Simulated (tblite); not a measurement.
```xyz
23
charge 0, multiplicity 1
C     2.9892    0.6166   -0.5884
O     2.8471   -0.6973   -0.0824
C     1.5981   -1.0774    0.2739
C     1.3693   -2.2794    0.7894
O     0.0956   -2.7231    1.1584
C    -0.8831   -1.8031    0.8642
C    -0.6727   -0.6013    0.3506
C    -1.7447    0.3987    0.0263
C    -1.7382    0.7087   -1.4720
C    -1.5337    1.6752    0.8432
O     0.6174   -0.1323    0.0532
H     4.0493    0.7298   -0.8036
H     2.6778    1.3612    0.1487
H     2.4084    0.7531   -1.5040
H     2.1396   -3.0074    0.9517
H    -1.8669   -2.1730    1.0953
H    -2.7056   -0.0480    0.2972
H    -0.7789    1.1304   -1.7607
H    -1.9095   -0.1968   -2.0493
H    -2.5200    1.4257   -1.7093
H    -0.5715    2.1176    0.5992
H    -1.5557    1.4526    1.9074
H    -2.3159    2.3966    0.6211
```

What structure does this define?

Formula C8H12O3. As SMILES it reads `COC1=COC=C(C(C)C)O1`. Independent rings (smallest set): 1 of 6 members. Among its groups: ether, alkene. Coordination: 4 C tetrahedral; 3 O bent; 4 C trigonal planar.

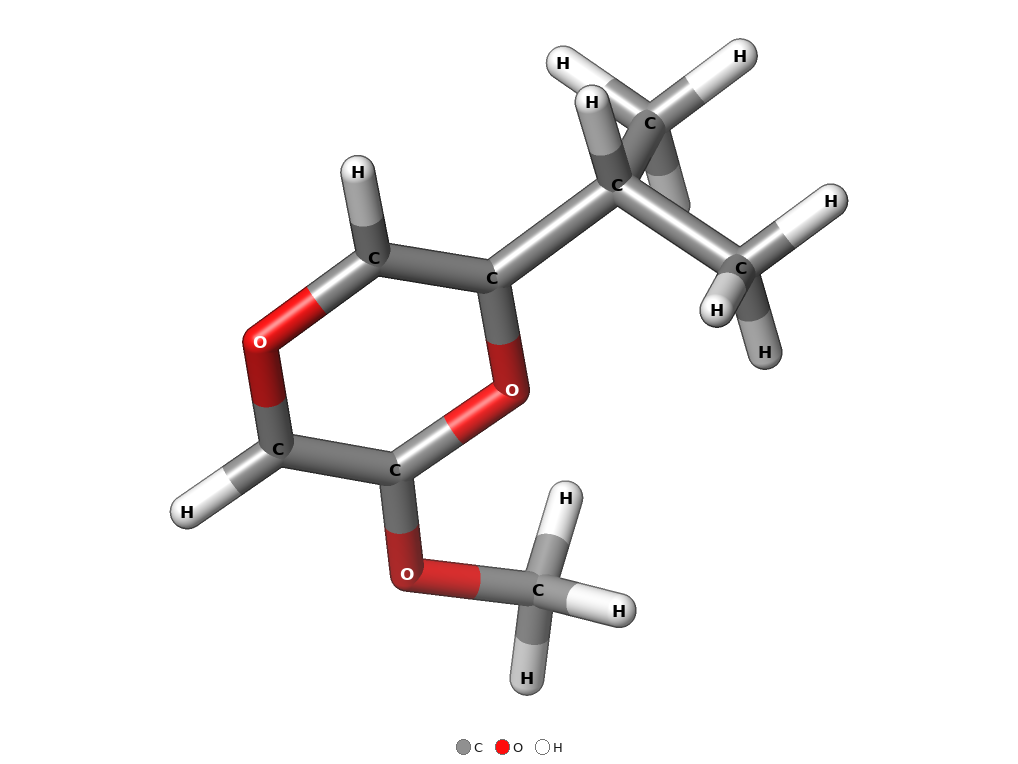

The picture comes from a calculation with tblite.

Time and hardware: the GFN2-xTB harmonic vibrations run behind this (23 atoms in its input) needed 1 s of wall time on 2 threads of Intel Xeon Platinum 8488C, with a peak memory of 0.18 GiB. The host was shared, so the time is rough.
